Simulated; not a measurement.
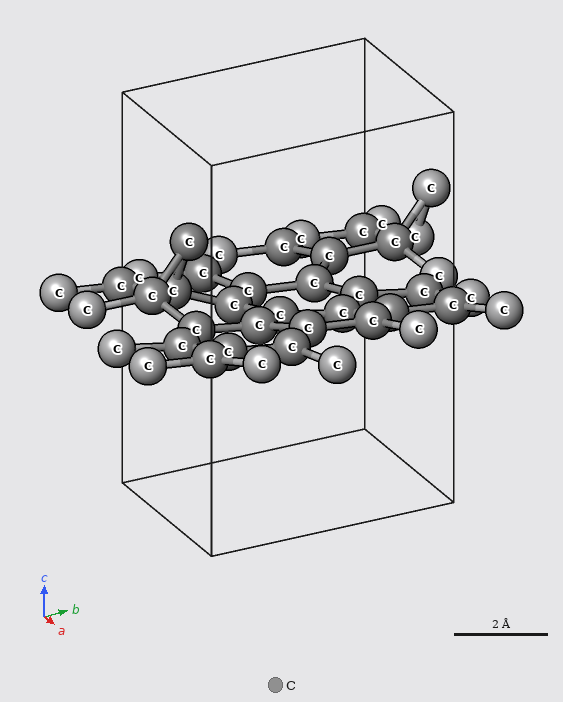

**Figure 1.** The starting structure (ball-and-stick view of the cell of the calculation, with the vacuum cut short, seen slightly off an axis; neighbours outside the cell are drawn fainter). Near neighbours in the crystal (not all of them lie inside the picture): C has 3 C at 1.38 to 1.48 Å; C has 4 C at 1.40 to 1.59 Å; C has 2 C at 1.44 to 1.53 Å.

## Molecular dynamics, with input and output: C (part 1 of 4)

The run: molecular dynamics of C (slab, 19 atoms in the cell). Method and program: DFT LDA, scalar-relativistic, plane waves, PAW, PAW set soft_1, spin-polarised.

It belongs to a series of runs on one base structure; here: dynamics from the last frame of the run before.

### Input file
```yaml
accuracy: low
crystal:
  lattice:
    - [7.398, 0.0, 0.0]
    - [-3.699, 6.406856, 0.0]
    - [0.0, 0.0, 12.0]
  atoms:
    - { symbol: C, position: [-0.00942247, -0.00198165, 0.09196753] }
    - { symbol: C, position: [0.21849353, 0.12760328, 0.10097957] }
    - { symbol: C, position: [-0.00638799, 0.33342497, 0.0821116] }
    - { symbol: C, position: [0.2146661, 0.43963924, 0.06822685] }
    - { symbol: C, position: [-0.00546773, 0.66776603, 0.09747293] }
    - { symbol: C, position: [0.22466098, 0.77170253, 0.10186104] }
    - { symbol: C, position: [0.33648319, -0.00035381, 0.12017665] }
    - { symbol: C, position: [0.55030525, 0.1028527, 0.07587037] }
    - { symbol: C, position: [0.33168024, 0.33753529, 0.06931099] }
    - { symbol: C, position: [0.55517551, 0.44698502, 0.06978508] }
    - { symbol: C, position: [0.33716608, 0.66839599, 0.0772023] }
    - { symbol: C, position: [0.55739699, 0.7723399, 0.07503569] }
    - { symbol: C, position: [0.66857547, 7.826e-05, 0.07230757] }
    - { symbol: C, position: [0.88597091, 0.11192515, 0.08057507] }
    - { symbol: C, position: [0.65843851, 0.32132935, 0.07753918] }
    - { symbol: C, position: [0.88038764, 0.44099025, 0.08992269] }
    - { symbol: C, position: [0.66968263, 0.66278141, 0.06699524] }
    - { symbol: C, position: [0.88579462, 0.77941831, 0.08655915] }
    - { symbol: C, position: [0.33029383, 0.15336092, 0.20359993], spin: 1.0 }
magnetization:
  spin_polarized: true
basis:
  ecutwfc: 420.0
kpoints:
  mp_grid: { grid: [2, 2, 1] }
hamiltonian:
  xc: lda
  pseudopotentials: { kind: paw, paw: { folder: soft_1 } }
scf:
  occupations: { method: fermi_dirac, width: 0.05 }
  lower_state_search: "off"
md:
  timestep: 1
  n_steps: 70
  ensemble: nvt_nose_hoover
  temperature: 1350.0
  initial_velocities: maxwell_boltzmann
  seed: 197462
  nose_hoover: { tau: 100.0, chain_length: 1 }
```

Launched with:
```bash
dft run input.yaml --threads 1 --pin off --max-ram 3072MiB --backend cpu --events-out ev --progress --plain --runs-dir out
```

### The program's output
```
Warning: md: disabling space-group detection — thermal motion breaks the input geometry's symmetry, so no spatial operation reduces the k-mesh or symmetrises the density; time reversal is kept, so that k and −k are solved as one point where they differ and the mesh holds both, and exact exchange and, on two spinor components, a DFT+U term hold to it where the run has them: on two components no moment then forms, and a state that bears one, which a typed moment (crystal.atoms[].spin; refused beside efield: under a hybrid functional) reaches, can lie lower, under hf by electronvolts; crystal.symmetry.detect: false (a key that needs symmetry detection or time reversal refuses this as the deck is read) with time_reversal: false beside it drops time reversal too
Warning: [file] the record states the generating functional pbe (its physics header spells it `PBE`), which answers neither for hamiltonian.xc's functional nor for the lda family's — results may be inconsistent (PPs are generated against a specific XC)
Engine: dft, aarch64-unknown-linux-gnu
Pseudopotentials: kind: paw
Pseudopotential: C, paw, valence charge 4, recommended cutoff 420 eV (normal), [file]
Functional definition: SPW92
  exchange = slater_x
  correlation = pw_c
Crystal: 19 atoms, lattice volume = 568.775 Å³
Basis set: ecut = 420 eV, 11177 PW (Γ)
Bands: 58, of which v1, the nominal top of the filled ones, is band 38 counted from 1 (37 counted from 0)
Symmetry: 1 space group operations
k-points: 4
Non-local potential: C, projectors of the file, l = 0: 2, l = 1: 2, l = 2: 1
PAW form: soft (Blöchl's): semilocal exchange-correlation on the pseudo side does not see the compensation charge
PAW frozen core: C, regenerated for the run's functional, and the local potential with it (the file was generated under x = pbe(κ = 0.804, μ = 0.2195149727645171), c = pbe(β = 0.06672455060314922))
PAW one-centre angular grid: C, 110 points (default); XC on 64 Gauss nodes
Initial density: superposition of atomic densities (neutral atoms: chi_scale 0, normalization atom)
Starting moments: Σ|m| = 1 μB on 1 of 19 sites
Initial wavefunctions: pseudopotential atomic-orbital guess
Functional: x = slater, c = lda
SCF iter   1: F=—  HF=-4618.735635 eV  |F-HF|=—  |Δ(HF+E_count)|=         —  Δρ=3.55e-2 (↑3.51e-2 ↓3.55e-2)  dr2=2.47e1  dr2_m=2.13e-1  M=0.055 μB ∫|m|=0.292 μB  β_m=0.30  ethr=3.10e-3  ⟨swp⟩=9.2  Hψ=2790  notcnv=0  defer=47
preconditioner: auto → LDOS  [metal: Δε(μ)=0.107 eV  Ē_g=15.598 eV  σ=0.050 eV  W_gap=0.49  n_scr=66 (ndim 8)  ℏωp=13.6 eV  f_vac=0.628  D(μ)=3.51/eV (n_scr^D=10)]
spin=Collinear: LDOS preconditioning applied to the charge; magnetization (m = ρ↑ − ρ↓) channel mixes plain (no charge-response kernel on spin).
SCF iter   2: F=—  HF=-4612.102862 eV  |F-HF|=—  |Δ(HF+E_count)|=    6.63e0  Δρ=2.25e-2 (↑2.19e-2 ↓2.25e-2)  dr2=9.68e0  dr2_m=1.14e-1  M=0.069 μB ∫|m|=0.255 μB  β_m=0.30  ethr=3.10e-3  ⟨swp⟩=2.0  Hψ=896  notcnv=0  defer=104
SCF iter   3: F=—  HF=-4607.943960 eV  |F-HF|=—  |Δ(HF+E_count)|=    4.16e0  Δρ=5.58e-3 (↑5.54e-3 ↓5.58e-3)  dr2=6.66e-1  dr2_m=3.27e-2  M=0.449 μB ∫|m|=0.497 μB  β_m=0.30  ethr=3.10e-3  ⟨swp⟩=4.4  Hψ=934  notcnv=0  defer=103
SCF iter   4: F=—  HF=-4607.922268 eV  |F-HF|=—  |Δ(HF+E_count)|=   2.17e-2  Δρ=3.99e-3 (↑3.10e-3 ↓3.99e-3)  dr2=2.62e-1  dr2_m=2.07e-2  M=0.339 μB ∫|m|=0.400 μB  β_m=0.30  ethr=8.77e-4  ⟨swp⟩=1.9  Hψ=566  notcnv=0  defer=104
SCF iter   5: F=—  HF=-4607.923822 eV  |F-HF|=—  |Δ(HF+E_count)|=   1.55e-3  Δρ=2.62e-3 (↑1.62e-3 ↓2.62e-3)  dr2=6.32e-2  dr2_m=1.55e-2  M=0.259 μB ∫|m|=0.332 μB  β_m=0.30  ethr=3.45e-4  ⟨swp⟩=2.1  Hψ=440  notcnv=0  defer=104
SCF iter   6: F=—  HF=-4607.929767 eV  |F-HF|=—  |Δ(HF+E_count)|=   5.95e-3  Δρ=2.00e-3 (↑1.33e-3 ↓2.00e-3)  dr2=1.20e-2  dr2_m=1.27e-2  M=0.196 μB ∫|m|=0.273 μB  β_m=0.30  ethr=8.32e-5  ⟨swp⟩=2.0  Hψ=426  notcnv=0  defer=104
SCF iter   7: F=—  HF=-4607.935402 eV  |F-HF|=—  |Δ(HF+E_count)|=   5.64e-3  Δρ=1.53e-3 (↑1.30e-3 ↓1.53e-3)  dr2=1.53e-3  dr2_m=1.00e-2  M=0.154 μB ∫|m|=0.232 μB  β_m=0.30  ethr=1.58e-5  ⟨swp⟩=2.0  Hψ=553  notcnv=0  defer=104
SCF iter   8: F=—  HF=-4607.940964 eV  |F-HF|=—  |Δ(HF+E_count)|=   5.56e-3  Δρ=1.20e-3 (↑1.20e-3 ↓1.18e-3)  dr2=2.70e-4  dr2_m=7.34e-3  M=0.130 μB ∫|m|=0.204 μB  β_m=0.30  ethr=2.01e-6  ⟨swp⟩=2.6  Hψ=701  notcnv=0  defer=104
SCF iter   9: F=—  HF=-4607.944196 eV  |F-HF|=—  |Δ(HF+E_count)|=   3.23e-3  Δρ=1.09e-3 (↑1.09e-3 ↓9.38e-4)  dr2=5.70e-4  dr2_m=5.34e-3  M=0.110 μB ∫|m|=0.180 μB  β_m=0.30  ethr=3.55e-7  ⟨swp⟩=2.8  Hψ=698  notcnv=0  defer=104
SCF iter  10: F=—  HF=-4607.946417 eV  |F-HF|=—  |Δ(HF+E_count)|=   2.22e-3  Δρ=9.63e-4 (↑9.63e-4 ↓7.62e-4)  dr2=8.53e-4  dr2_m=3.81e-3  M=0.095 μB ∫|m|=0.161 μB  β_m=0.30  ethr=3.55e-7  ⟨swp⟩=2.2  Hψ=671  notcnv=0  defer=104
SCF iter  11: F=—  HF=-4607.947899 eV  |F-HF|=—  |Δ(HF+E_count)|=   1.48e-3  Δρ=8.11e-4 (↑8.11e-4 ↓6.37e-4)  dr2=7.17e-4  dr2_m=2.66e-3  M=0.084 μB ∫|m|=0.145 μB  β_m=0.30  ethr=3.55e-7  ⟨swp⟩=2.0  Hψ=599  notcnv=0  defer=104
SCF iter  12: F=—  HF=-4607.949251 eV  |F-HF|=—  |Δ(HF+E_count)|=   1.35e-3  Δρ=7.27e-4 (↑3.27e-4 ↓7.27e-4)  dr2=2.97e-3  dr2_m=1.25e-3  M=0.092 μB ∫|m|=0.145 μB  β_m=0.30  ethr=3.55e-7  ⟨swp⟩=2.5  Hψ=713  notcnv=0  defer=104
Mixer restart at iter 12: flushing history
spin-set hold released at iteration 12 (site moments contracting): the magnetisation degrees of freedom join the quasi-Newton model from the next iteration; the mixer history was flushed
SCF iter  13: F=—  HF=-4607.949685 eV  |F-HF|=—  |Δ(HF+E_count)|=   4.34e-4  Δρ=6.07e-4 (↑3.08e-4 ↓6.07e-4)  dr2=1.35e-3  dr2_m=1.03e-3  M=0.081 μB ∫|m|=0.131 μB  β_m=0.45  ethr=3.55e-7  ⟨swp⟩=2.0  Hψ=531  notcnv=0  defer=104
SCF iter  14: F=—  HF=-4607.951215 eV  |F-HF|=—  |Δ(HF+E_count)|=   1.53e-3  Δρ=2.67e-4 (↑2.67e-4 ↓2.66e-4)  dr2=2.12e-5  dr2_m=3.65e-4  M=0.047 μB ∫|m|=0.084 μB  β_m=0.81  ethr=3.55e-7  ⟨swp⟩=2.9  Hψ=694  notcnv=0  defer=104
SCF iter  15: F=—  HF=-4607.951945 eV  |F-HF|=—  |Δ(HF+E_count)|=   7.30e-4  Δρ=1.41e-4 (↑1.41e-4 ↓1.12e-4)  dr2=1.05e-4  dr2_m=6.54e-5  M=0.021 μB ∫|m|=0.046 μB  β_m=0.84  ethr=2.79e-8  ⟨swp⟩=3.0  Hψ=1107  notcnv=0  defer=104
SCF iter  16: F=—  HF=-4607.952068 eV  |F-HF|=—  |Δ(HF+E_count)|=   1.23e-4  Δρ=5.30e-5 (↑5.30e-5 ↓3.89e-5)  dr2=1.72e-5  dr2_m=8.21e-6  M=0.008 μB ∫|m|=0.023 μB  β_m=0.79  ethr=2.79e-8  ⟨swp⟩=3.0  Hψ=869  notcnv=0  defer=104
SCF iter  17: F=—  HF=-4607.952089 eV  |F-HF|=—  |Δ(HF+E_count)|=   2.13e-5  Δρ=2.30e-5 (↑2.00e-5 ↓2.30e-5)  dr2=2.69e-6  dr2_m=1.97e-6  M=0.003 μB ∫|m|=0.014 μB  β_m=0.84  ethr=2.27e-8  ⟨swp⟩=2.0  Hψ=670  notcnv=0  defer=104
SCF iter  18: F=—  HF=-4607.952095 eV  |F-HF|=—  |Δ(HF+E_count)|=   5.61e-6  Δρ=1.42e-5 (↑1.42e-5 ↓1.26e-5)  dr2=9.38e-7  dr2_m=8.10e-7  M=0.001 μB ∫|m|=0.008 μB  β_m=0.92  ethr=3.54e-9  ⟨swp⟩=2.1  Hψ=673  notcnv=0  defer=104
SCF iter  19: F=—  HF=-4607.952096 eV  |F-HF|=—  |Δ(HF+E_count)|=   1.47e-6  Δρ=8.49e-6 (↑7.20e-6 ↓8.49e-6)  dr2=4.05e-7  dr2_m=2.46e-7  M=-0.000 μB ∫|m|=0.004 μB  β_m=0.91  ethr=1.23e-9  ⟨swp⟩=2.0  Hψ=672  notcnv=0  defer=104
SCF iter  20: F=—  HF=-4607.952096 eV  |F-HF|=—  |Δ(HF+E_count)|=   3.77e-7  Δρ=3.68e-6 (↑3.34e-6 ↓3.68e-6)  dr2=1.51e-7  dr2_m=4.14e-8  M=-0.000 μB ∫|m|=0.002 μB  β_m=0.95  ethr=5.33e-10  ⟨swp⟩=2.0  Hψ=668  notcnv=0  defer=104
iter 21 did not close the SCF: its close was put off for the exchange–correlation potential of the local minority spin (scf_convergence_deferred on its scf_iter line)
SCF iter  21: F=-4607.952097 eV  HF=-4607.952097 eV  |F-HF|=3.01e-8  |Δ(HF+E_count)|=   9.98e-8  Δρ=1.76e-6 (↑1.52e-6 ↓1.76e-6)  dr2=4.92e-8  dr2_m=6.59e-9  M=-0.000 μB ∫|m|=0.001 μB  β_m=0.95  ethr=1.32e-10  ⟨swp⟩=4.0  Hψ=1396  notcnv=0
iter 22 did not close the SCF: its close was put off for a magnetic moment that had not settled (scf_convergence_deferred on its scf_iter line)
SCF iter  22: F=-4607.952097 eV  HF=-4607.952097 eV  |F-HF|=6.69e-9  |Δ(HF+E_count)|=   7.52e-9  Δρ=9.58e-7 (↑9.32e-7 ↓9.58e-7)  dr2=1.37e-8  dr2_m=1.73e-9  M=-0.000 μB ∫|m|=0.000 μB  β_m=0.84  ethr=6.48e-11  ⟨swp⟩=2.0  Hψ=1391  notcnv=0
iter 23 did not close the SCF: its close was put off for a magnetic moment that had not settled (scf_convergence_deferred on its scf_iter line)
SCF iter  23: F=-4607.952097 eV  HF=-4607.952097 eV  |F-HF|=2.29e-10  |Δ(HF+E_count)|=   2.17e-9  Δρ=1.99e-7 (↑1.69e-7 ↓1.99e-7)  dr2=3.88e-10  dr2_m=9.53e-11  M=-0.000 μB ∫|m|=0.000 μB  β_m=0.82  ethr=1.80e-11  ⟨swp⟩=1.0  Hψ=1160  notcnv=0
SCF iter  24: F=-4607.952097 eV  HF=-4607.952097 eV  |F-HF|=1.46e-11  |Δ(HF+E_count)|=  4.36e-10  Δρ=1.00e-7 (↑1.00e-7 ↓7.25e-8)  dr2=8.90e-11  dr2_m=2.14e-11  M=-0.000 μB ∫|m|=0.000 μB  ethr=1.00e-12  ⟨swp⟩=1.0  Hψ=1158  notcnv=0
WARN: the starting moments were not kept: the SCF closed with an absolute magnetisation of 1.3e-5 μB, where they sum to 1 μB in size (1 site). That is at most 0.1 of that sum. Measured as dr2_m measures the in/out step, that magnetisation stands 1.5e-11 eV from none, at or under the dr2_threshold of 1.0e-7 eV: it is no larger than a step whose dr2_m would equal this threshold. The system may hold no moment; this SCF shows only that its start led to no more than that. To try another start: raise the starting moments (crystal.atoms[].spin, magnetization.per_species, magnetization.initial_magnetization, or on a non-collinear deck that types none of these the spinor_matrix: blocks that start its atoms; where the total moment is fixed, keep their sum and leave initial_magnetization as it is; typed ones take the place of any that the run laid by itself, positive ones on a crystal's lanthanoids without a Hubbard term where scf.initial_density.shell_occupations: [] is typed) or, if the notice of its spin-set hold's release reads "site moments contracting" or "site moments show no strong build", lengthen the hold (scf.mixing.spin_hold: { on: { confirm: 4 } }). Each may lead to a state that holds a moment. A second SCF, from the converged charge density, with the starting moments and any scf.initial_density.shell_occupations laid on it anew, would have followed, and was not run: the deck does not ask for one (magnetization.retry_lost_moments is false, the default). To let it run, set magnetization.retry_lost_moments: true and run the deck again, where that key's refused combinations let it; where memory then withholds it, that run's warning says so.
SCF 1 converged in 24 iterations: F = -4607.952097 eV  dr2 = 8.90e-11
  greatest PAW one-centre occupation: 0.728 electrons in one spin orbital (limit 2), on the C atom at site 18 (counted from 0), in its partial waves of l = 0
md step     0: t =     0.00 fs  T =  1350.0 K  F+E_penalty+E_count = -4607.95209659 eV  E_kin = 3.141018 eV  conserved = -4604.81107862 eV  (24 SCF iters)
Initial density: handed on by an earlier stage of this run
Starting moments: Σ|m| = 1 μB on 1 of 19 sites; this step starts from the density that it was given
Initial wavefunctions: those handed on with the density
[...]
preconditioner: auto → Resta (q_TF=auto, 1.951 Å⁻¹)  ε∞=1.9  [insulator: Δε(μ)=0.241 eV  Ē_g=14.076 eV  σ=0.050 eV  W_gap=0.83  n_scr=66 (ndim 8)  ℏωp=13.6 eV  f_vac=0.659  D(μ)=2.17/eV (n_scr^D=2)  ε∞_Penn≈1.9  vacuum switching on, ρ_ref=1.4e-2 e/Å³]
spin=Collinear: Resta preconditioning applied to the charge; magnetization (m = ρ↑ − ρ↓) channel mixes plain (no charge-response kernel on spin).
the starting moments were not kept: the SCF closed with an absolute magnetisation of 3.7e-5 μB, where they sum to 1 μB in size (1 site). That is at most 0.1 of that sum. Measured as dr2_m measures the in/out step, that magnetisation stands 7.7e-11 eV from none, at or under the dr2_threshold of 1.0e-7 eV: it is no larger than a step whose dr2_m would equal this threshold.
md step     1: t =     1.00 fs  T =  1342.0 K  F+E_penalty+E_count = -4607.93417745 eV  E_kin = 3.122316 eV  conserved = -4604.81186179 eV  (13 SCF iters)
[... from here on the SCF iterations and repeated set-up lines of each step are left out, up to the last step ...]
md step     2: t =     2.00 fs  T =  1276.2 K  F+E_penalty+E_count = -4607.77933987 eV  E_kin = 2.969370 eV  conserved = -4604.80997739 eV  (13 SCF iters)
md step     3: t =     3.00 fs  T =  1165.9 K  F+E_penalty+E_count = -4607.51860294 eV  E_kin = 2.712712 eV  conserved = -4604.80593784 eV  (12 SCF iters)
```

Timing: the LDA dynamics run behind this (19 atoms in its input) took 24 min of wall time on one thread of Arm Neoverse V2, with a peak memory of 0.87 GiB. The host was shared with other jobs. The program was a development build.
